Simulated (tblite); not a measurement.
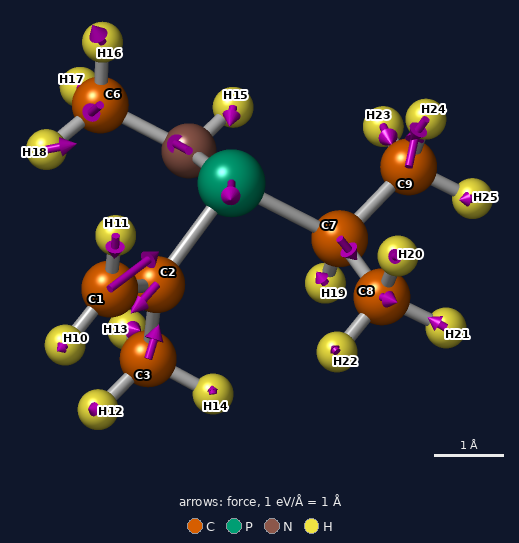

Starting geometry of C₇H₁₆NP with the computed forces as purple arrows. Style: ball-and-stick. Shown at a tilt.

The calculation used GFN2-xTB geometry optimisation, gas phase in tblite 0.8.0. 

Question: What follows when this structure is relaxed?

Answer: It isn't relaxed: the largest force vector, on a C atom, is 1.11 eV/Å. The final displacements have little in common with the starting forces (cosine between the two patterns 0.13). An H atom moves most after the best rigid fit: 0.44 Å. Largest moves by element: H 0.44 Å, C 0.21 Å, P 0.05 Å, N 0.05 Å. Near-neighbour distances that change, for instance: N–P 1.707 → 1.734 Å, C–C 1.520 → 1.497 Å, C–H 1.108 → 1.088 Å, C–P 1.865 → 1.846 Å. Bond angles that change, for instance: N–C–H 111.9° → 108.4°, N–P–C 98.6° → 95.8°, C–N–H 106.6° → 109.4°. Over 86 geometry steps the energy falls by 14.1 kJ/mol.

Time and hardware: the GFN2-xTB geometry optimisation behind this (25 atoms in its input) took 0.81 s on one thread of Arm Neoverse V1, with a peak memory of 0.18 GiB. The host was shared, so the time is rough.
